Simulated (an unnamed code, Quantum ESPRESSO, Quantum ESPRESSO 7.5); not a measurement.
**Band edges of H-GaN-H chair, 1 layer under strain**

Aim: band edges, gap and stiffness of H-GaN-H chair, 1 layer under biaxial strain.

Main program and level: Quantum ESPRESSO 7.5; plane-wave DFT, PBE, GBRV ultrasoft pseudopotentials (geometry by the unnamed code with PAW datasets; geometry under PBE).

**1. The structure**

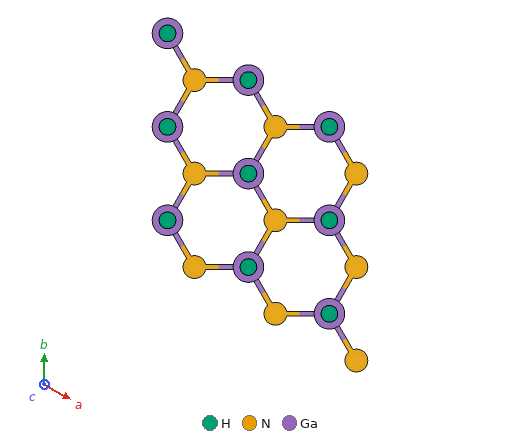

Start, viewed from above; hydrogen teal, nitrogen orange, gallium purple. 3×3×1 cells are drawn.

The cell holds 4 atoms: 2 H, 1 N and 1 Ga. Cell: a = 3.184 Å, b = 3.184 Å, c = 18.193 Å, α = 90.0°, β = 90.0°, γ = 120.0°. Vacuum lies along c.

This sheet is a model structure: its symmetry is held, and its stability is not tested here.

**2. Geometry from the unnamed code**

A relaxation in the unnamed code fixes the structure of this slab for the runs on it.

input.yaml

```yaml
crystal:
  lattice:
    - [3.1845, 0.0, 0.0]
    - [-1.59225, 2.7578578984, 0.0]
    - [0.0, 0.0, 18.1933333333]
  atoms:
    - { symbol: H, position: [0.6666666667, 0.3333333333, 0.4122389154] }
    - { symbol: "N", position: [0.6666666667, 0.3333333333, 0.4683034078] }
    - { symbol: Ga, position: [0.3333333333, 0.6666666667, 0.5036643459] }
    - { symbol: H, position: [0.3333333333, 0.6666666667, 0.5877610846] }
kpoints:
  mp_grid: { grid: [12, 12, 1] }
hamiltonian:
  xc: pbe
scf:
  occupations: { method: fermi_dirac, width: 0.05 }
  convergence: { dr2_threshold: 1.0e-08 }
efield:
  axis: 3
  dipole_correction: true
  ramp_position: 0.97
  ramp_width: 0.04
relax:
  f_tol: 0.01
  cell: { fix: [c, alpha, beta] }
output:
  write_potential: true
  write_density: true
  volumetric_format: npy
```

The run is started by

```
$ dft run input.yaml --threads 2 --pin off --max-ram 4096MiB --backend cpu --events-out ev --progress --plain --runs-dir out
```

Numbers of over 12 decimals in the logs are rounded to 6 here.

Log:

```text
Warning: relax.cell: scf.convergence.dr2_threshold = 1e-8 eV is looser than the 4e-10 eV advised for a relaxation that steers and ends on the stress (1e-10 eV for each atom of the cell: 4). What an SCF threshold leaves in a stress goes as its square root, and in the free energy as the threshold itself, and one threshold admits the most on a small cell: [figures from the program's tests cut] Set scf.convergence.dr2_threshold to 4e-10 eV or tighter. The threshold is an SCF's pass mark: one that does not reach it within its budget of iterations ends unconverged, or closes short of it on a stop that the run arms, and scf.convergence.dr2_threshold's page says what that costs each kind of run
Engine: dft, aarch64-unknown-linux-gnu
Pseudopotentials: kind: paw
Pseudopotential: H, paw, valence charge 1, recommended cutoff 420 eV (normal), H.paw
Pseudopotential: N, paw, valence charge 5, recommended cutoff 420 eV (normal), N.paw
Pseudopotential: Ga, paw, valence charge 13, recommended cutoff 420 eV (normal), Ga.paw
Functional definition: PBE
  parameter kappa = 0.804
  parameter beta = 0.066725
  exchange = pbe_x(kappa = kappa, mu = beta*pi^2/3)
  correlation = pbe_c(beta = beta)
Crystal: 4 atoms, lattice volume = 159.781 Å³
Basis set: ecut = 420 eV, 3145 PW (Γ), exchange–correlation on 48×48×250 points (8 copies of the dense FFT grid, shifted against one another)
Bands: 14, of which v1, the nominal top of the filled ones, is band 10 counted from 1 (9 counted from 0)
Symmetry: 6 space group operations
Space group: P3m1 (ITA 156), of the structure as read, at distance tolerance 5.4e-5 Å
k-points: 19 of 144 (time reversal used)
Non-local potential: H, projectors of the file, l = 0: 2, l = 1: 1
Non-local potential: N, projectors of the file, l = 0: 2, l = 1: 2, l = 2: 1
Non-local potential: Ga, projectors of the file, l = 0: 2, l = 1: 2, l = 2: 3, l = 3: 1
PAW form: soft (Blöchl's): semilocal exchange-correlation on the pseudo side does not see the compensation charge
PAW one-centre angular grid: H, 110 points (default); XC on 64 Gauss nodes
PAW one-centre angular grid: N, 110 points (default); XC on 64 Gauss nodes
PAW one-centre angular grid: Ga, 590 points (default); XC on 64 Gauss nodes
Initial density: superposition of atomic densities (neutral atoms: chi_scale 0, normalization atom), corrected by the library's trained network
Initial wavefunctions: pseudopotential atomic-orbital guess
Functional: x = pbe(κ = 0.804, μ = 0.219515), c = pbe(β = 0.066725)
SCF iter   1: F=—  HF=-4199.554209 eV  |F-HF|=—  |Δ(HF+E_count)|=         —  Δρ=1.66e-3  dr2=6.20e-3  ethr=1.77e-3  p=-0.153 e·Å  D=-1.73e-1 V/Å  ΔV_dip=3.15 eV  dr2_dipole=1.55e-3  V_vac-E_F(+/−)=6.19/3.04 eV  ⟨swp⟩=6.6  Hψ=1719  notcnv=0
efield: sawtooth ramp at fractional position 0.9700 (set: `efield.ramp_position`, or a place that a band, a saddle search or an elastic batch's reference lends), width 0.0400; the density the first Hamiltonian is built on has a dipole p = -0.153 e·Å; the dipole correction subtracts the counter field D = -1.73e-1 V/Å, which shifts the + side's vacuum level by +3.15 eV against the − side's; the planar-averaged density in the ramp window peaks in size at 2.8e-5 e/Å³
preconditioner: auto → none  [insulator: Δε(μ)=3.082 eV  Ē_g=15.673 eV  σ=0.050 eV  W_gap=1.00  n_scr=10 (ndim 8)  ℏωp=13.1 eV  f_vac=0.714  D(μ)=0.00/eV (n_scr^D=0)  ε∞_Penn≈1.7]
SCF iter   2: F=—  HF=-4199.555109 eV  |F-HF|=—  |Δ(HF+E_count)|=   8.99e-4  Δρ=1.02e-3  dr2=2.60e-3  ethr=3.10e-5  p=-0.179 e·Å  D=-2.03e-1 V/Å  ΔV_dip=3.69 eV  dr2_dipole=1.21e-5  V_vac-E_F(+/−)=6.45/2.76 eV  ⟨swp⟩=2.1  Hψ=596  notcnv=0
SCF iter   3: F=—  HF=-4199.555357 eV  |F-HF|=—  |Δ(HF+E_count)|=   2.48e-4  Δρ=4.24e-4  dr2=1.01e-3  ethr=1.30e-5  p=-0.177 e·Å  D=-2.00e-1 V/Å  ΔV_dip=3.64 eV  dr2_dipole=3.74e-4  V_vac-E_F(+/−)=6.33/2.69 eV  ⟨swp⟩=2.3  Hψ=459  notcnv=0
SCF iter   4: F=—  HF=-4199.555168 eV  |F-HF|=—  |Δ(HF+E_count)|=   1.88e-4  Δρ=9.50e-5  dr2=1.24e-5  ethr=5.05e-6  p=-0.187 e·Å  D=-2.12e-1 V/Å  ΔV_dip=3.85 eV  dr2_dipole=2.16e-7  V_vac-E_F(+/−)=6.45/2.59 eV  ⟨swp⟩=2.1  Hψ=406  notcnv=0
SCF iter   5: F=—  HF=-4199.555188 eV  |F-HF|=—  |Δ(HF+E_count)|=   1.93e-5  Δρ=3.75e-5  dr2=1.29e-6  ethr=6.18e-8  p=-0.188 e·Å  D=-2.12e-1 V/Å  ΔV_dip=3.87 eV  dr2_dipole=1.40e-9  V_vac-E_F(+/−)=6.46/2.59 eV  ⟨swp⟩=2.0  Hψ=496  notcnv=0
SCF iter   6: F=—  HF=-4199.555155 eV  |F-HF|=—  |Δ(HF+E_count)|=   3.24e-5  Δρ=1.02e-5  dr2=1.08e-7  ethr=6.44e-9  p=-0.188 e·Å  D=-2.13e-1 V/Å  ΔV_dip=3.87 eV  dr2_dipole=4.14e-9  V_vac-E_F(+/−)=6.46/2.59 eV  ⟨swp⟩=2.1  Hψ=466  notcnv=0
SCF iter   7: F=—  HF=-4199.555156 eV  |F-HF|=—  |Δ(HF+E_count)|=   2.25e-7  Δρ=3.56e-6  dr2=1.07e-8  ethr=5.42e-10  p=-0.188 e·Å  D=-2.13e-1 V/Å  ΔV_dip=3.87 eV  dr2_dipole=1.11e-11  V_vac-E_F(+/−)=6.46/2.59 eV  ⟨swp⟩=2.0  Hψ=437  notcnv=0
SCF iter   8: F=-4199.555156 eV  HF=-4199.555156 eV  |F-HF|=3.55e-9  |Δ(HF+E_count)|=   1.73e-8  Δρ=1.68e-6  dr2=4.65e-9  ethr=5.00e-11  p=-0.188 e·Å  D=-2.13e-1 V/Å  ΔV_dip=3.87 eV  dr2_dipole=1.64e-10  V_vac-E_F(+/−)=6.46/2.59 eV  ⟨swp⟩=8.9  Hψ=1646  notcnv=0
SCF 1 converged in 8 iterations: F = -4199.555156 eV  dr2 = 4.65e-9
  greatest PAW one-centre occupation: 0.995 electrons in one spin orbital (limit 2), on the Ga atom at site 2 (counted from 0), in its partial waves of l = 2
relax step   1: F+E_penalty+E_count = -4199.55515553 eV  Δ(F+E_penalty+E_count) = +0.000e0 eV  max|allowed force component| = 9.739e-1 eV/Å  Δτ_max = 0.0000 Å  P = +1.588 GPa  Ω = 159.781 Å³  fix = [c, alpha, beta]  reactions: c +1.708 GPa  (8 SCF iters, accepted)
Crystal: 4 atoms, lattice volume = 159.831 Å³
Initial density: handed on by an earlier stage of this run
Initial wavefunctions: those handed on with the density
iter 1 solved again at ethr=2.96e-4 eV; its pass at ethr=3.10e-3 eV (dr2=5.91e-2 eV) is discarded
SCF iter   1: F=—  HF=-4199.631399 eV  |F-HF|=—  |Δ(HF+E_count)|=         —  Δρ=5.42e-3  dr2=5.83e-2  ethr=2.96e-4  p=-0.188 e·Å  D=-2.13e-1 V/Å  ΔV_dip=3.87 eV  dr2_dipole=7.48e-3  V_vac-E_F(+/−)=6.36/2.49 eV  ⟨swp⟩=1.1  Hψ=1836  notcnv=0
[...]
relax step   4: F+E_penalty+E_count = -4199.62211614 eV  Δ(F+E_penalty+E_count) = -8.336e-5 eV  max|allowed force component| = 4.106e-3 eV/Å  Δτ_max = 0.0015 Å  P = +0.007 GPa  Ω = 163.617 Å³  energy of the carried Pulay correction = -2.387e-3 eV  fix = [c, alpha, beta]  reactions: c +0.002 GPa  (6 SCF iters, accepted)
Initial wavefunctions: pseudopotential atomic-orbital guess (no wavefunctions were taken with the density)
iter 1 solved again at ethr=1.44e-7 eV; its pass at ethr=3.10e-3 eV (dr2=2.88e-5 eV) is discarded
SCF iter   1: F=—  HF=-4199.620857 eV  |F-HF|=—  |Δ(HF+E_count)|=         —  Δρ=2.15e-4  dr2=2.83e-6  ethr=1.44e-7  p=-0.164 e·Å  D=-1.81e-1 V/Å  ΔV_dip=3.30 eV  dr2_dipole=3.19e-8  V_vac-E_F(+/−)=5.96/2.67 eV  ⟨swp⟩=3.7  Hψ=2411  notcnv=0
efield: sawtooth ramp at fractional position 0.9700 (set: `efield.ramp_position`, or a place that a band, a saddle search or an elastic batch's reference lends), width 0.0400; the density the first Hamiltonian is built on has a dipole p = -0.164 e·Å; the dipole correction subtracts the counter field D = -1.81e-1 V/Å, which shifts the + side's vacuum level by +3.30 eV against the − side's; the planar-averaged density in the ramp window peaks in size at 1.0e-5 e/Å³
preconditioner: auto → none  [insulator: Δε(μ)=2.949 eV  Ē_g=15.327 eV  σ=0.050 eV  W_gap=1.00  n_scr=10 (ndim 8)  ℏωp=13.0 eV  f_vac=0.712  D(μ)=0.00/eV (n_scr^D=0)  ε∞_Penn≈1.7]
SCF iter   2: F=—  HF=-4199.623454 eV  |F-HF|=—  |Δ(HF+E_count)|=   2.60e-3  Δρ=1.08e-4  dr2=1.04e-6  ethr=1.41e-8  p=-0.164 e·Å  D=-1.81e-1 V/Å  ΔV_dip=3.29 eV  dr2_dipole=6.03e-8  V_vac-E_F(+/−)=5.95/2.66 eV  ⟨swp⟩=2.6  Hψ=539  notcnv=0
SCF iter   3: F=—  HF=-4199.624620 eV  |F-HF|=—  |Δ(HF+E_count)|=   1.17e-3  Δρ=4.28e-5  dr2=5.31e-7  ethr=5.18e-9  p=-0.164 e·Å  D=-1.81e-1 V/Å  ΔV_dip=3.30 eV  dr2_dipole=7.82e-8  V_vac-E_F(+/−)=5.95/2.65 eV  ⟨swp⟩=3.1  Hψ=530  notcnv=0
SCF iter   4: F=—  HF=-4199.624949 eV  |F-HF|=—  |Δ(HF+E_count)|=   3.28e-4  Δρ=7.94e-6  dr2=4.30e-8  ethr=2.65e-9  p=-0.164 e·Å  D=-1.81e-1 V/Å  ΔV_dip=3.29 eV  dr2_dipole=5.08e-9  V_vac-E_F(+/−)=5.94/2.65 eV  ⟨swp⟩=2.7  Hψ=491  notcnv=0
iter 5 met the thresholds in force, and the SCF goes on: an eigenvalue changes by 13.71 meV, over its tolerance of 3.16 meV (output.eigenvalues, Limitations)
SCF iter   5: F=-4199.624973 eV  HF=-4199.624971 eV  |F-HF|=2.38e-6  |Δ(HF+E_count)|=   2.24e-5  Δρ=2.13e-6  dr2=3.24e-9  ethr=5.00e-11  p=-0.164 e·Å  D=-1.81e-1 V/Å  ΔV_dip=3.30 eV  dr2_dipole=1.31e-10  V_vac-E_F(+/−)=5.94/2.65 eV  ⟨swp⟩=8.9  Hψ=2102  notcnv=0
iter 6 met the thresholds in force, and the SCF goes on: an eigenvalue changes by 4.10 meV, over its tolerance of 3.16 meV (output.eigenvalues, Limitations)
SCF iter   6: F=-4199.624973 eV  HF=-4199.624973 eV  |F-HF|=4.05e-7  |Δ(HF+E_count)|=   1.98e-6  Δρ=6.40e-7  dr2=3.18e-10  ethr=1.62e-11  p=-0.164 e·Å  D=-1.81e-1 V/Å  ΔV_dip=3.30 eV  dr2_dipole=7.54e-12  V_vac-E_F(+/−)=5.94/2.65 eV  ⟨swp⟩=7.8  Hψ=1880  notcnv=0
Mixer restart at iter 6: flushing history
SCF iter   7: F=-4199.624973 eV  HF=-4199.624973 eV  |F-HF|=3.80e-10  |Δ(HF+E_count)|=   4.06e-7  Δρ=2.80e-7  dr2=3.42e-10  ethr=1.59e-12  p=-0.164 e·Å  D=-1.81e-1 V/Å  ΔV_dip=3.30 eV  dr2_dipole=6.05e-11  V_vac-E_F(+/−)=5.94/2.65 eV  ⟨swp⟩=6.5  Hψ=1711  notcnv=0
SCF 5 converged in 7 iterations: F = -4199.624973 eV  dr2 = 3.42e-10
relax step   5: F+E_penalty+E_count = -4199.62497339 eV  Δ(F+E_penalty+E_count) = -2.857e-3 eV  max|allowed force component| = 3.343e-3 eV/Å  Δτ_max = 0.0000 Å  P = +0.028 GPa  Ω = 163.617 Å³  fix = [c, alpha, beta]  reactions: c +0.003 GPa  stress off target by 4.06e-2 GPa on what of the cell is left free  SCF on the basis re-selected at this cell (its energy is not comparable with the rows above)  (7 SCF iters)
basis re-selected at this cell: Δ(F+E_penalty+E_count) = -2.857e-3 eV, ΔP = +0.021 GPa vs the last step (what re-selecting the basis moved, of the pressure what is left beyond the Pulay correction that the steps carried, after the strain that the cell walked since its last selection, with what the two solves' SCF thresholds leave and, on support functions, any second-order correction that the steps lacked; it is no m [...]
WARN: The output density's exchange-correlation potential varies sharply where the density is thin. Do not read a vacuum level from v_tot or v_xc, or from such a field of the output density. On a cell that repeats whose density bears no net charge and no dipole along the vacuum's axis use v_es (v_loc + v_h of the components); under efield.dipole_correction with no amplitude use v_es + v_field, which holds any externa [...]
SCF converged after 7 iterations
an eigenvalue changed by more than its tolerance at an iteration that met the thresholds in force, so the SCF went on 2 times, its first undamped step at iteration 6: the last check found none over its tolerance
Free energy (F): -4199.624973 eV
Harris-Foulkes:  -4199.624973 eV  (|F-HF|=3.80e-10)
Internal energy: -4199.624973 eV  (E = F + TS)
E sigma→0 (E₀):  -4199.624973 eV
Fermi energy:    -1.997589 eV
Dipole field:    D = -0.181123 V/Å  (p = -0.163772 e·Å, saw-weighted, corrected)
Work function:   Φ+ = 5.9434 eV   Φ− = 2.6483 eV
Levels:          The Fermi level and band energies are counted from a zero that moves with the ramp; work functions are not
--- Per-component energies (eV) ---
  E_band       = -246.278467
  E_kinetic    = 273.377937
  E_local      = -11218.516605  (includes V_loc(G=0)·N_el)
  E_nonlocal   = 475.665602
  E_hartree    = 5407.272692
  E_xc         = -146.052292
  E_vxc        = -156.163647  (∫ρ·V_xc dr)
  E_paw        = -2119.590022  (= ΣΔE_a)
  E_vpaw       = -435.550269  (= ΣTr[D̂ρ^β])
  E_aug_tail   = -0.002476  (compensation charges beyond the density's cutoff)
  E_efield     = 0.014831  (sawtooth field / dipole correction)
  E_vefield    = 0.366523  (∫n·V_field dr)
  E_ewald      = 3128.205360
  E_smearing   = -0.000000  (= −TS)
  E_closure    = -0.000000  (closes the sum)
  Σ components = -4199.624973   (vs F -4199.624973, Δ=0.00e0)
--- Forces (eV/Å), atoms counted from 1 ---
  atom   1  H     -0.00000000     0.00000000    -0.00332819
  atom   2  N     -0.00000000     0.00000000     0.00090475
  atom   3  Ga    -0.00000000     0.00000000     0.00311733
  atom   4  H      0.00000000    -0.00000000    -0.00063661
  max |Σ_I F_I| component: 5.73e-5 eV/Å
--- Stress (GPa, compression-positive) ---
        0.040601       0.000000       0.000000
       -0.000000       0.040601       0.000000
        0.000000       0.000000       0.003486
  P = ⅓ Tr σ = 0.0282 GPa (0.282 kbar)
--- Band table (eV; the first three rows and the last of 19) ---
  k-point 0: bands = [... 6 lower, -10.1147, -5.2029, -3.5149, -3.5149, -0.5320, 0.9171, 1.8379, 3.2411]
  k-point 1: bands = [... 6 lower, -10.0561, -5.1909, -3.9312, -3.6068, -0.3009, 1.1483, 2.0113, 3.3487]
  k-point 2: bands = [... 6 lower, -9.8900, -5.3766, -4.5972, -3.8478, 0.1703, 1.6933, 2.4916, 3.6500]
  k-point 18: bands = [... 6 lower, -8.5054, -7.9860, -6.7009, -4.0546, 3.0310, 3.8967, 5.0618, 5.1681]
--- Relaxed structure (4 steps of the walk, 4 accepted, 1 SCFs on fresh bases) ---
  F+E_penalty+E_count = -4199.62497339 eV   max|allowed force component| = 3.343e-3 eV/Å   (the final SCF, on the basis selected at the relaxed cell)
  cell:  # Å, volume = 163.6170 Å³
    - [3.222498, 0, 0]
    - [-1.611249, 2.790766, 0]
    - [0, 0, 18.1933333333]
  atoms:
    - { symbol: H, position: [0.666667, 0.333333, 0.409745] }
    - { symbol: N, position: [0.666667, 0.333333, 0.466073] }
    - { symbol: Ga, position: [0.333333, 0.666667, 0.505497] }
    - { symbol: H, position: [0.333333, 0.666667, 0.590653] }
```

Elapsed: 9.7 s, on 2 threads of Arm Neoverse V2, shared host; peak memory 0.38 GiB; 18 s of CPU time.

Relaxation path:

```tsv
step	energy less that of the first step (eV)	largest force component (eV/Å)	pressure (GPa)	volume (Å³)
1	0.0000	0.9739	1.59	159.78
2	-0.0603	0.1634	0.56	159.83
3	-0.0669	0.0258	0.15	162.49
4	-0.0670	0.0041	0.01	163.62
5*	-0.0698	0.0033	0.03	163.62
```

Relaxation steps marked * repeat the geometry before them on a plane-wave basis chosen anew for their cell, so energy and pressure can jump there.

Forces are held to the 6 operations that the run works with; a distortion that breaks them can't arise in this run.

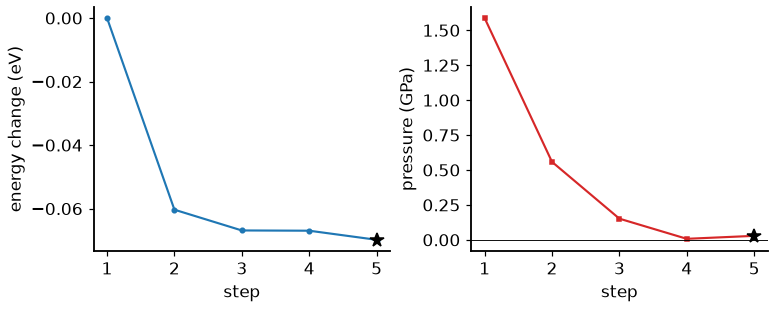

Energy and pressure along the relaxation. Stars mark steps on a basis chosen anew.

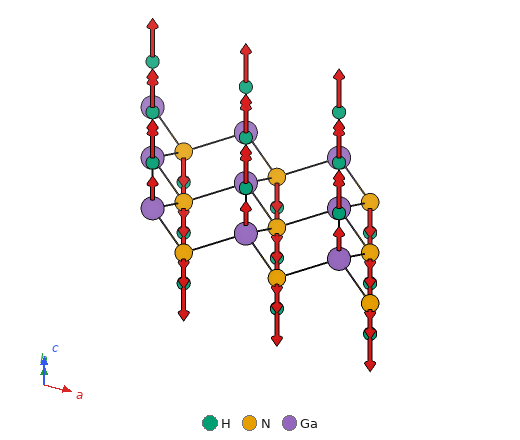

Displacements in the relaxation, exaggerated, measured against the changing cell; the longest in the cell stands for 0.05 Å. 3×3×1 cells are drawn.

```tsv
cell as run	before	after	change
a (Å)	3.184	3.222	+1.2 %
b (Å)	3.184	3.222	+1.2 %
```

The atoms that moved most (Å, along periodic axes as changes of fractional coordinates times the final cell, across vacuum about the mean position):

```tsv
atom	dx	dy	dz	length
H4	0.000	0.000	0.053	0.053
H1	0.000	0.000	-0.045	0.045
N2	0.000	0.000	-0.041	0.041
Ga3	0.000	0.000	0.033	0.033
```

Final coordinates:

```xyz
4
Lattice="3.2225 0.0000 0.0000 -1.6112 2.7908 0.0000 0.0000 0.0000 18.1933" Properties=species:S:1:pos:R:3
H     1.6112    0.9303    7.4546
N     1.6112    0.9303    8.4794
Ga    0.0000    1.8605    9.1967
H     0.0000    1.8605   10.7459
```

This step gave:

| Item | Value |
| --- | --- |
| free energy | -4199.6250 eV |
| Fermi energy | -1.998 eV |
| gap by band count | 2.983 eV |
| symmetry operations | 6 |
| dipole along the normal | -0.1638 e·Å |
| vacuum level at the upper face over a Fermi level inside the gap | 5.943 eV |
| vacuum level at the lower face over a Fermi level inside the gap | 2.648 eV |

[end of part 1 of 2]

[Logs are printed without paths, hosts, clocks, repeated set-up lines and the standing remarks that a program may print on its own settings, such as how far it seeks lower states.]

[Hosts, paths, dates, database ids (printed as entryN), source tags and the programs' standing remarks are cut or masked in the printed files.]

[Maps of the electrostatic potential energy from the unnamed code leave out the sawtooth potential of an applied field or a dipole correction, so their vacuum need not be flat; planar profiles and work functions include it.]
